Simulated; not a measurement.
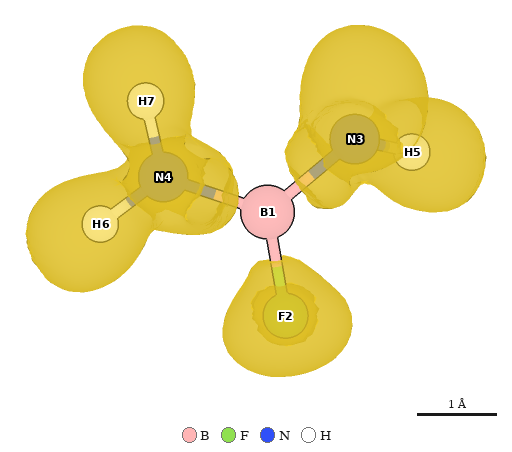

BFH$_{3}$N$_{2}$ (doublet). Isosurface of the electron localisation function at 0.75 (yellow), seen across its widest extent. Core shells and regions of very low density are left out.

Geometry: r2SCAN-D4/def2-SVP.

These are results of isolated molecule in a Gaussian basis; Kohn-Sham density functional theory, functional PBE0, not measurements.

```xyz
7

B    -0.1203   -0.5191   -0.6833
F    -0.5495    0.4671   -1.5007
N    -0.7215   -1.8368   -0.7436
N     0.8745   -0.2303    0.2641
H    -0.8408   -2.1596   -1.7122
H     1.3769    0.6485    0.2811
H     1.1876   -0.9152    0.9395
```

**What do the ELF domains correspond to?**

The ELF exceeds this value in one region on F in which the atom's valence shell and bonds are merged and two joined regions spread over several atoms (H, N), in which their bonds and any lone pairs are merged.

Values along some short contacts:
B–F (1.35 Å): the ELF peaks at about 0.85 between the atoms; a polar covalent bond. B–N (1.40 Å): the ELF peaks at about 0.95 between the atoms; a polar covalent bond.

Timing: the run behind this (7 atoms in its input) took 6 s on one thread of Intel Xeon 6975P-C (Granite Rapids). Launch command: `dft run input.yaml --threads 1 --pin off --max-ram 2610MiB --events-out events.jsonl --progress --plain --runs-dir runs`. The host was shared with other jobs. The program was a development build.
